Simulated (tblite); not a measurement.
## Molecular dynamics of C₆H₄S₂ (part 1 of 2)

- system: C₆H₄S₂ (thieno[3,2-b]thiophene), SMILES c1cc2sccc2s1
- method: GFN2-xTB Langevin dynamics, gas phase (tblite 0.8.0)

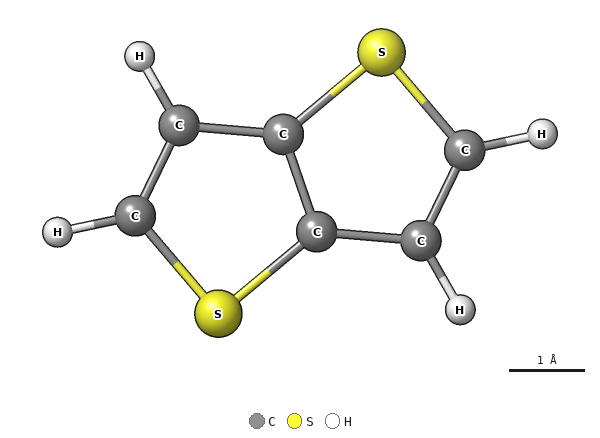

The starting structure (ball-and-stick view, seen on its broad side). Bond lengths as drawn: C–C 1.36 to 1.41 Å, C–H 1.07 Å and C–S 1.73 Å.

### Key numbers

```csv
quantity,value
outcome,finished
mean temperature over the second half,217 K
trajectory,"41 frames kept, 1000 fs"
hardware,"1 CPU thread, shared host"
wall time,28 s
peak memory,0.18 GiB
```

### The input
```
{"job": {"kind": "md", "xc": "GFN2-xTB", "basis": "xTB", "temperature": 200, "steps": 2000, "every": 50}, "charge": 0, "multiplicity": 1}
C     -2.230604     0.071406     0.392435
C     -1.505711    -0.997956    -0.021894
C     -0.142798    -0.661607    -0.159575
S      1.288809    -1.506444    -0.630761
C      2.230963    -0.071189    -0.396589
C      1.505468     0.997784     0.017508
C      0.142528     0.661205     0.153980
S     -1.288321     1.506753     0.625656
H     -3.284507     0.117478     0.582790
H     -1.915444    -1.971267    -0.218402
H      3.285117    -0.117573    -0.585790
H      1.915697     1.970725     0.214616
```

The first line tells a small driver script what to run in tblite; the rest is the geometry in Å.

Run as:
```bash
OMP_NUM_THREADS=1 python <driver script> task.json out
```

### The program's output
```
t/fs     T/K      E/eV
    0.0   174.3   -581.07551
   25.0   153.9   -580.93351
   50.0   161.3   -580.86344
   75.0   157.9   -580.87728
  100.0   138.3   -580.88867
  125.0   111.7   -580.83618
  150.0   112.8   -580.79680
  175.0   136.5   -580.81845
  200.0   130.3   -580.83015
  225.0   117.8   -580.77258
  250.0   109.8   -580.80158
  275.0   204.0   -580.80600
  300.0   238.5   -580.76733
  325.0   276.6   -580.70209
  350.0   297.1   -580.82288
  375.0   239.8   -580.85873
  400.0   274.7   -580.88239
  425.0   286.2   -580.90559
  450.0   280.7   -580.80719
  475.0   204.2   -580.78564
  500.0   191.3   -580.73531
  525.0   220.0   -580.80993
  550.0   253.4   -580.87944
  575.0   259.4   -580.81419
  600.0   224.6   -580.71146
  625.0   219.4   -580.78977
  650.0   151.4   -580.69705
  675.0   187.5   -580.69308
  700.0   250.2   -580.60987
  725.0   242.4   -580.73822
  750.0   261.2   -580.89637
  775.0   226.6   -580.82067
  800.0   229.5   -580.78735
  825.0   247.8   -580.87329
  850.0   232.6   -580.79869
  875.0   167.2   -580.77770
  900.0   193.0   -580.82074
  925.0   239.6   -580.83451
  950.0   196.8   -580.75000
  975.0   167.8   -580.78706
 1000.0   186.7   -580.85107
```

### Trajectory as extended XYZ (Å, eV, eV/Å), 41 frames, from step=0 to step=40
```
12
Properties=species:S:1:pos:R:3:forces:R:3 step=0 time_fs=0.0 energy=-581.07551 temperature=174.3
C    -2.2306    0.0714    0.3924    0.0000  -0.0004  -0.0005
C    -1.5057   -0.9980   -0.0219    0.0032   0.0012   0.0004
C    -0.1428   -0.6616   -0.1596    0.0023   0.0047   0.0018
S     1.2888   -1.5064   -0.6308   -0.0046  -0.0013   0.0002
C     2.2310   -0.0712   -0.3966   -0.0016  -0.0049   0.0002
C     1.5055    0.9978    0.0175    0.0023  -0.0009  -0.0027
C     0.1425    0.6612    0.1540    0.0034   0.0017   0.0007
S    -1.2883    1.5068    0.6257    0.0009  -0.0044  -0.0007
H    -3.2845    0.1175    0.5828   -0.0001  -0.0021  -0.0011
H    -1.9154   -1.9713   -0.2184   -0.0014   0.0018   0.0000
H     3.2851   -0.1176   -0.5858   -0.0024   0.0034   0.0008
H     1.9157    1.9707    0.2146   -0.0021   0.0013   0.0008
12
Properties=species:S:1:pos:R:3:forces:R:3 step=1 time_fs=25.0 energy=-580.93351 temperature=153.9
C    -2.2567    0.1111    0.3773    0.9689  -0.1900   0.2204
C    -1.5421   -0.9710   -0.0484    0.1866   0.0978   0.0339
C    -0.1612   -0.6319   -0.1844   -0.6280  -0.3275  -0.1126
S     1.2585   -1.5088   -0.5705    0.7471  -0.1138  -0.2079
C     2.2495   -0.0697   -0.3780   -1.2724  -0.5857  -0.1422
C     1.5201    1.0219   -0.0779   -0.5331  -0.0585   0.4116
C     0.1461    0.6802    0.0810   -0.0117   1.0013   0.3942
S    -1.2670    1.5203    0.6705    0.1450  -0.1923  -0.4664
H    -3.2547    0.1977    0.7244   -0.4919  -0.1700  -0.1650
H    -1.9264   -1.9669   -0.2791    0.0769   0.6034   0.1972
H     3.2800   -0.1113   -0.5314    1.0384  -0.2251  -0.2129
H     1.9752    1.9806    0.0764   -0.2259   0.1605   0.0496
12
Properties=species:S:1:pos:R:3:forces:R:3 step=2 time_fs=50.0 energy=-580.86344 temperature=161.3
C    -2.2546    0.1395    0.4774   -1.3464  -0.2235  -0.2784
C    -1.5422   -0.9007    0.0099    0.7746  -0.6954  -0.2989
C    -0.1705   -0.5785   -0.1922   -1.2079  -0.7575   0.5683
S     1.2451   -1.4932   -0.5362   -0.2517  -0.1266  -0.2374
C     2.1419   -0.0412   -0.4173    2.1893  -0.1348  -0.5755
C     1.4573    1.0574   -0.0603   -0.1514   0.9165  -0.1384
C     0.0915    0.7259    0.1144    0.4010   1.1605   0.2683
S    -1.3270    1.5500    0.6916    0.6184   0.7195  -0.1400
H    -3.3467    0.2011    0.5703    0.8013  -0.0982   0.1920
H    -1.8754   -1.8901   -0.1970   -0.4874  -0.2782  -0.0149
H     3.2187   -0.0735   -0.6878   -1.0065  -0.0143   0.3535
H     1.9024    2.0537   -0.0662   -0.3334  -0.4679   0.3013
12
Properties=species:S:1:pos:R:3:forces:R:3 step=3 time_fs=75.0 energy=-580.87728 temperature=157.9
C    -2.3325    0.1390    0.4762    0.7254   0.3183   0.1850
C    -1.6281   -0.9357    0.0590    0.9042  -0.3239   0.2744
C    -0.2346   -0.6055   -0.0666   -1.1469  -0.0084   0.0310
S     1.1885   -1.4195   -0.5298    0.6099  -0.4797  -0.5382
C     2.1357    0.0492   -0.4733   -1.7871  -0.4747   0.4046
C     1.3872    1.1002   -0.0796   -0.6986  -0.1169   0.9803
C     0.0340    0.7185    0.2202    1.1858   0.3792  -0.6545
S    -1.3532    1.5961    0.6935   -0.8930  -0.4867  -0.0108
H    -3.3439    0.1147    0.7831   -0.5581   0.3043  -0.0040
H    -2.0434   -1.9372   -0.0618    0.2341   0.5319  -0.0574
H     3.1413   -0.0183   -0.7055    1.3530   0.0103  -0.3161
H     1.7814    2.0498    0.2097    0.0711   0.3462  -0.2945
12
Properties=species:S:1:pos:R:3:forces:R:3 step=4 time_fs=100.0 energy=-580.88867 temperature=138.3
C    -2.3836    0.1737    0.4845   -0.1384   0.4749   0.1422
C    -1.6515   -0.9072    0.1801    1.0113  -0.5050  -0.8540
C    -0.2547   -0.5857    0.0411   -0.9040  -0.1733  -0.2231
S     1.1592   -1.4013   -0.6026   -0.3762   0.9999   0.6918
C     2.0352    0.1179   -0.4433    0.6089  -1.0636  -0.7200
C     1.3193    1.1550   -0.0009   -0.9081   0.5226   0.1038
C    -0.0225    0.7676    0.2721    0.9050  -0.7127  -0.1961
S    -1.4384    1.5987    0.7084   -0.4657   0.6669   0.2281
H    -3.4468    0.2477    0.5332   -0.1754  -0.0054   0.2132
H    -2.1181   -1.8252   -0.1299    0.2417  -0.2109   0.2518
H     3.0434    0.1122   -0.8175   -0.0032   0.0610   0.1647
H     1.6351    2.1814    0.0227    0.2041  -0.0545   0.1975
12
Properties=species:S:1:pos:R:3:forces:R:3 step=5 time_fs=125.0 energy=-580.83618 temperature=111.7
C    -2.4146    0.1326    0.5167   -0.7389   0.2224   0.3446
C    -1.6796   -0.9575    0.1629    0.1771   0.5780   0.5220
C    -0.3143   -0.5674    0.0189   -1.1998   0.6679   0.1577
S     1.0675   -1.2918   -0.6032    0.5079  -1.9099  -0.6294
C     1.9957    0.1250   -0.4698    0.5081  -0.3836   0.3069
C     1.3012    1.1347    0.0666   -1.2136   1.0799   0.6307
C    -0.0663    0.7821    0.2946    0.7266  -0.4818  -0.3913
S    -1.5116    1.6086    0.7028   -0.1822  -0.0947   0.0344
H    -3.4851    0.2365    0.7424    0.7569  -0.3604  -0.2253
H    -2.0654   -1.9669    0.1730    0.1594   0.2514  -0.3516
H     3.0382   -0.0166   -0.6356    0.2857   0.3762  -0.1895
H     1.6585    2.1085    0.3437    0.2126   0.0544  -0.2091
12
Properties=species:S:1:pos:R:3:forces:R:3 step=6 time_fs=150.0 energy=-580.79680 temperature=112.8
C    -2.5099    0.0838    0.6059    2.1832  -0.1510  -0.6735
C    -1.6731   -0.9173    0.1463   -0.7254   1.0290   0.1743
C    -0.3285   -0.5212   -0.0481   -1.1474   0.2114   0.3454
S     1.0503   -1.3617   -0.6198    0.6652   1.2367   0.3375
C     1.9527    0.1371   -0.3317    0.5713  -0.4196  -0.7420
C     1.2526    1.2047    0.1052   -0.4297   0.0575   0.4005
C    -0.0850    0.8067    0.2971   -0.8440  -0.1322  -0.1476
S    -1.5853    1.5874    0.7077   -0.2128  -0.2823   0.5299
H    -3.5363    0.0585    0.8950   -0.0281   0.0302  -0.1463
H    -2.0250   -1.8591   -0.1755   -0.2599  -0.7944   0.1148
H     2.9598    0.2033   -0.6811    0.3251  -0.2964   0.1167
H     1.6466    2.1829    0.3766   -0.0973  -0.4890  -0.3096
12
Properties=species:S:1:pos:R:3:forces:R:3 step=7 time_fs=175.0 energy=-580.81845 temperature=136.5
C    -2.4471    0.0894    0.6383   -0.7528  -1.3231  -0.3646
C    -1.7097   -0.9748    0.1501   -0.6221   0.8201   0.5882
C    -0.3773   -0.5299   -0.0368   -1.1307  -0.2234  -0.1770
S     1.0319   -1.3098   -0.5889    0.4454  -0.9739  -0.0348
C     1.9692    0.0937   -0.3223   -0.3872   1.0481   0.5233
C     1.1782    1.1366    0.0914    0.4867   0.2741  -0.3341
C    -0.1877    0.8198    0.2245    0.3553   0.0093   0.3210
S    -1.6620    1.5900    0.8205    1.4049  -0.3165  -0.5024
H    -3.5034    0.1092    0.8788    0.2357  -0.2770  -0.0632
H    -2.0955   -1.9929    0.0138    0.3145   0.7914   0.0458
H     3.0497    0.1316   -0.3517   -0.4075  -0.2369  -0.3281
H     1.5908    2.1147    0.1816    0.0577   0.4077   0.3259
12
Properties=species:S:1:pos:R:3:forces:R:3 step=8 time_fs=200.0 energy=-580.83015 temperature=130.3
C    -2.5814    0.0764    0.6411    1.4452  -0.2542  -0.1608
C    -1.8000   -0.9526    0.1830    0.3103   0.5094   0.0877
C    -0.4622   -0.5058   -0.0566   -0.0489  -0.8490   0.0053
S     1.0031   -1.3377   -0.5297   -0.4242   0.8250   0.1938
C     1.8798    0.1348   -0.2707   -0.2665   1.3554  -0.1241
C     1.1352    1.2601    0.1139    0.6724  -2.8214  -0.3997
C    -0.1960    0.8210    0.2504   -0.2167  -0.1979   0.1371
S    -1.6198    1.5294    0.8497   -1.2393   0.6779   0.2542
H    -3.5984    0.0945    0.9533   -0.1769  -0.0488  -0.0233
H    -2.0938   -1.9885    0.0564   -0.0640   0.4165  -0.0722
H     2.9092    0.1213   -0.5843    0.0117   0.0738   0.2620
H     1.5562    2.1843    0.4260   -0.0030   0.3134  -0.1600
12
Properties=species:S:1:pos:R:3:forces:R:3 step=9 time_fs=225.0 energy=-580.77258 temperature=117.8
C    -2.5056    0.0688    0.6582   -1.9262   0.0697  -0.0849
C    -1.8067   -0.9745    0.1858    0.7538   0.5739   0.1747
C    -0.4626   -0.6037    0.0224   -0.1326  -0.1728  -0.2618
S     0.9925   -1.3182   -0.4934    0.6348  -0.8419  -0.3380
C     1.8977    0.1498   -0.3375   -1.1795   0.7221   0.7724
C     1.0485    1.1672    0.1208    2.2423  -0.4002  -0.7399
C    -0.2673    0.7294    0.2771    0.4763   1.3934   0.6074
S    -1.6831    1.5542    0.8730    0.4479  -0.3282  -0.3231
H    -3.5859    0.0177    0.7197    0.1969   0.2839   0.3889
H    -2.2488   -1.8958    0.0061   -0.3713  -1.3250  -0.2849
H     2.9772    0.0693   -0.4899   -0.8171   0.4124   0.0472
H     1.4238    2.1791    0.2673   -0.3254  -0.3870   0.0420
12
Properties=species:S:1:pos:R:3:forces:R:3 step=10 time_fs=250.0 energy=-580.80158 temperature=109.8
C    -2.6293    0.0504    0.6454    0.8792   0.0600  -0.0559
C    -1.8464   -0.9505    0.2030    1.0604  -1.7469  -0.4270
C    -0.4529   -0.5906    0.1026   -0.6784  -0.2261  -0.2199
S     1.0051   -1.4050   -0.4827   -0.9264   1.2090   0.5311
C     1.8367    0.1243   -0.3473   -1.0340   0.3574   0.1768
C     1.0764    1.1935    0.1037    1.2332  -1.6418  -0.5137
C    -0.2164    0.7478    0.4240   -0.6438  -0.2633  -0.4998
S    -1.7232    1.5079    0.8539    0.2433   0.5248   0.3435
H    -3.6415    0.0058    0.9429   -0.5606   0.1203  -0.0755
H    -2.1908   -1.9740   -0.0782    0.2642   1.0748   0.4514
H     2.8295    0.1149   -0.7172    0.5091   0.2340   0.0228
H     1.5420    2.1543    0.1450   -0.3463   0.2977   0.2662
12
Properties=species:S:1:pos:R:3:forces:R:3 step=11 time_fs=275.0 energy=-580.80600 temperature=204.0
C    -2.5735    0.0213    0.5867   -1.0126   0.5934   0.4783
C    -1.8297   -1.0658    0.3098    0.8253   1.1263  -0.1014
C    -0.4862   -0.6375    0.1441   -1.0121   0.7618   0.5473
S     0.8955   -1.3832   -0.4151    1.4211  -1.2159  -0.8139
C     1.8110    0.0862   -0.4023   -0.5097  -0.2633   0.5252
C     1.0657    1.0952    0.1395   -0.0426  -0.7281  -0.5190
C    -0.2805    0.7249    0.3979    1.1020  -0.3932  -0.2124
S    -1.7311    1.5239    0.8550   -0.0261  -0.4374  -0.3359
H    -3.6396    0.1038    0.6613   -0.1379  -0.2415   0.1994
H    -2.1685   -2.0571    0.2175   -0.3043  -0.6419  -0.2188
H     2.8426    0.0409   -0.7270   -0.4196   0.1982   0.2171
H     1.5108    2.0327    0.2578    0.1165   1.2417   0.2343
12
Properties=species:S:1:pos:R:3:forces:R:3 step=12 time_fs=300.0 energy=-580.76733 temperature=238.5
C    -2.7001    0.0514    0.6569    0.7137   0.4211   0.4642
C    -1.9020   -0.9981    0.4049    1.4451  -0.9686  -0.7348
C    -0.5199   -0.6626    0.1751   -1.1237   0.6094   0.2396
S     0.9089   -1.4978   -0.4121   -0.4795   1.7047   0.6352
C     1.7386    0.0782   -0.3081    1.8025  -1.9514  -0.6860
C     1.0008    1.1018    0.1127    0.5183   2.1932   0.2586
C    -0.3185    0.7154    0.3858    0.3428  -1.4411  -0.4487
S    -1.7498    1.5124    0.8020   -0.9803   0.6008   0.1686
H    -3.7340    0.0628    0.9183   -0.1186   0.0523  -0.0552
H    -2.1721   -2.0273    0.2947   -0.4949  -0.1591   0.0295
H     2.8176    0.0161   -0.5580   -1.0575   0.3351   0.2041
H     1.4002    2.1541    0.2053   -0.5680  -1.3963  -0.0752
12
Properties=species:S:1:pos:R:3:forces:R:3 step=13 time_fs=325.0 energy=-580.70209 temperature=276.6
C    -2.6700    0.0311    0.8382   -0.5414  -0.4521  -0.4936
C    -2.0015   -1.0762    0.3934    1.3507   0.6407  -0.0979
C    -0.6283   -0.7119    0.1097   -0.5161   0.5032   0.1237
S     0.8643   -1.4817   -0.3425   -0.3482  -0.6967  -0.0001
C     1.7854    0.0047   -0.2862   -1.0479  -1.4966  -0.3379
C     0.9709    1.0103   -0.0040   -1.0751   2.3751   0.8588
C    -0.3749    0.6503    0.2554   -0.1715  -0.4944  -0.0107
S    -1.8106    1.5232    0.7454    0.9093  -0.4010   0.0248
H    -3.7038    0.1795    1.1279    0.2216  -0.5076  -0.1302
H    -2.3084   -2.0944    0.2092   -0.3685   0.3196   0.4055
H     2.7599   -0.1222   -0.6422    0.9904   0.3627  -0.0348
H     1.1754    2.0601    0.1655    0.5966  -0.1528  -0.3077
12
Properties=species:S:1:pos:R:3:forces:R:3 step=14 time_fs=350.0 energy=-580.82288 temperature=297.1
C    -2.6815    0.0298    0.8696    0.6149  -0.8687  -0.0854
C    -1.9547   -1.0861    0.5190    0.0775   1.3125  -0.0005
C    -0.6650   -0.7076    0.0725   -0.8224   0.4068   0.4614
S     0.7486   -1.5788   -0.2836    0.6402   0.3900  -0.2328
C     1.6093   -0.0525   -0.3383    1.9804  -1.5758  -0.0238
C     0.9152    1.0504   -0.0649   -1.3556  -1.0836  -0.2211
C    -0.4239    0.6660    0.1217   -0.5509  -0.2347   0.4031
S    -1.7936    1.5042    0.7112   -0.5331   0.2454  -0.0095
H    -3.6548    0.0702    1.3052   -0.1908  -0.0210  -0.0529
H    -2.2340   -2.1063    0.6057   -0.4109  -0.3065   0.0004
H     2.6826   -0.1794   -0.4004   -0.1854   0.2708  -0.2818
H     1.2198    2.0351   -0.0522    0.7360   1.4648   0.0430
12
Properties=species:S:1:pos:R:3:forces:R:3 step=15 time_fs=375.0 energy=-580.85873 temperature=239.8
C    -2.7255    0.0470    0.9280    0.8331  -0.5553  -0.4338
C    -1.9782   -1.0695    0.6647    0.1261   0.9699  -0.2772
C    -0.6820   -0.7232    0.1905   -0.6072  -0.4970   0.3279
S     0.7163   -1.6136   -0.2590    0.6068  -0.4931   0.2330
C     1.6695   -0.1532   -0.3430    0.6778  -1.0743  -0.7657
C     0.8969    0.9192   -0.2058    0.0751   3.1048   0.0763
C    -0.4403    0.6294    0.1329   -0.3287   0.5237   0.2259
S    -1.8530    1.5384    0.6331    0.0238  -0.5611  -0.0511
H    -3.7532   -0.0109    1.2166   -0.0477   0.4683   0.1528
H    -2.3494   -2.0583    0.7891   -0.0334  -0.3692  -0.0037
H     2.7225   -0.1543   -0.6389   -0.7145  -0.2630   0.2210
H     1.3051    1.9643   -0.3285   -0.6112  -1.2537   0.2947
12
Properties=species:S:1:pos:R:3:forces:R:3 step=16 time_fs=400.0 energy=-580.88239 temperature=274.7
C    -2.6670    0.0459    0.9772   -0.2203  -0.1447  -0.3176
C    -1.9617   -1.0864    0.6977   -0.5469  -0.3469   0.5552
C    -0.6490   -0.7532    0.2968   -0.0288  -0.0405  -0.2906
S     0.7455   -1.6904   -0.1555    0.1368   1.2389  -0.0846
C     1.5924   -0.1681   -0.4853   -0.2350  -1.0102   0.2218
C     0.8852    0.9508   -0.2636   -0.7796  -0.3483   0.2460
C    -0.4137    0.6157    0.1809   -0.9074   0.3245   0.0726
S    -1.8856    1.5462    0.5536    0.9265  -1.1317   0.2313
H    -3.6660    0.0585    1.3715   -0.0284   0.1821  -0.1357
H    -2.4165   -2.0971    0.8438    0.8199   1.0810  -0.1533
H     2.5983   -0.1907   -0.7839    0.8324  -0.2600  -0.2920
H     1.2770    1.9273   -0.3989    0.0307   0.4559  -0.0531
12
Properties=species:S:1:pos:R:3:forces:R:3 step=17 time_fs=425.0 energy=-580.90559 temperature=286.2
C    -2.7002    0.0279    0.9883    0.0844  -1.0550  -0.1200
C    -1.9371   -1.1159    0.8387   -0.5674   2.0038  -0.1642
C    -0.6805   -0.7798    0.3191    0.1245  -1.1877   0.2477
S     0.7428   -1.6473   -0.1090    0.0107  -0.7355   0.0147
C     1.5150   -0.1817   -0.5284    1.2208  -0.0385  -0.4096
C     0.7769    0.9265   -0.3073    0.6933  -0.2422  -0.6264
C    -0.4747    0.5495    0.1264   -1.1513   1.4658   0.3624
S    -1.8886    1.4520    0.4912   -0.1682   0.5842   0.1842
H    -3.7283    0.1401    1.2978    0.2623  -0.2376   0.0238
H    -2.2404   -2.0869    1.0405   -0.5162  -1.2351   0.3551
H     2.5096   -0.2274   -0.9509   -0.1721  -0.0140   0.2226
H     1.0959    1.9072   -0.5250    0.1792   0.6919  -0.0902
12
Properties=species:S:1:pos:R:3:forces:R:3 step=18 time_fs=450.0 energy=-580.80719 temperature=280.7
C    -2.7768   -0.0593    1.0102    1.5234  -0.0626  -0.3847
C    -1.9581   -1.1542    0.8783   -0.4362   0.4019   0.0180
C    -0.6956   -0.7924    0.3564    0.9997  -0.8021  -0.3686
S     0.7890   -1.6524   -0.0765    0.0351   0.6619   0.1786
C     1.6360   -0.1376   -0.5298   -2.5885  -0.5412   0.4634
C     0.7375    0.9019   -0.4774    1.6927   0.9813  -0.0025
C    -0.4967    0.5364    0.0722   -1.3780   0.7496   0.2296
S    -1.9651    1.4284    0.5048    0.1496  -0.7000  -0.0437
H    -3.7567    0.0013    1.4205   -0.1893   0.0123  -0.0013
H    -2.2507   -2.1703    1.1185    0.1088   0.3314  -0.0399
H     2.6376   -0.2581   -0.8332    0.4441   0.2425  -0.2575
H     1.0175    1.9650   -0.7045   -0.3615  -1.2749   0.2086
12
Properties=species:S:1:pos:R:3:forces:R:3 step=19 time_fs=475.0 energy=-580.78564 temperature=204.2
C    -2.6497   -0.1147    1.0609   -0.2282   0.9031  -0.3084
C    -1.8453   -1.1633    0.8403   -0.7574  -1.5497   0.7394
C    -0.6195   -0.8085    0.2981   -0.1467   0.1874   0.0237
S     0.8425   -1.6893    0.0131   -0.8904   0.6468  -0.1607
C     1.4875   -0.1980   -0.5328    1.4534  -0.0396  -0.2010
C     0.7063    0.9149   -0.4032    1.2906  -1.3025  -0.6203
C    -0.5466    0.5729    0.0301   -0.8242  -1.0845   0.7717
S    -1.9961    1.3920    0.4887    0.1632  -0.1799   0.0861
H    -3.6175   -0.1077    1.4884   -0.4924  -0.0139   0.1371
H    -2.1732   -2.1671    1.1187    0.3842   0.3309  -0.1410
H     2.5142   -0.2916   -0.8783   -0.3169   0.4865   0.0853
H     1.0766    1.8378   -0.6794    0.3649   1.6155  -0.4119
```

Hardware: one thread of AMD EPYC. The machine was shared with other jobs.
